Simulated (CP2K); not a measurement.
# The C K edge of trifluoromethylacetaldehyde in the gas phase

Trifluoromethylacetaldehyde (C₃H₃F₃O) as a free molecule: its C 1s excitations, computed by linear-response time-dependent DFT in CP2K (PBE with 45 % exact exchange, aug-cc-pVDZ basis) at a relaxed geometry; the core level is corrected by the GW2X method. Each line is drawn as a Gaussian of 0.4 eV full width. Dashed lines mark the ionisation thresholds that lie within the plot.

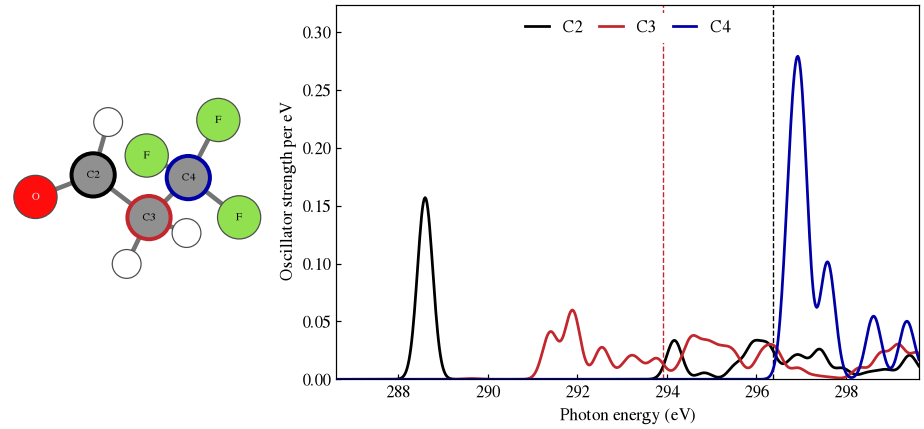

**Which C atom has its first maximum at the lowest photon energy?** C2 (bonded to C, O and H), at 288.6 eV.

**How far apart are the first maxima of C2 and C4?** 8.3 eV.

The level of C4 is the deepest: its ionisation energy, 300.7 eV, exceeds that of C3 by 6.7 eV. Against measured spectra such C 1s lines come out up to 2.5 eV too high, by how much varies from molecule to molecule. Vibrations aren't included. Past the threshold the finite basis replaces the continuum by separate lines, which shouldn't be read one by one.

Measured cost: 37 s on 2 threads of Arm Neoverse V1, shared host (CP2K, core-level spectrum, PBEh(45%), all-electron, C3H3F3O, 10 atoms, basis aug-cc-pVDZ).
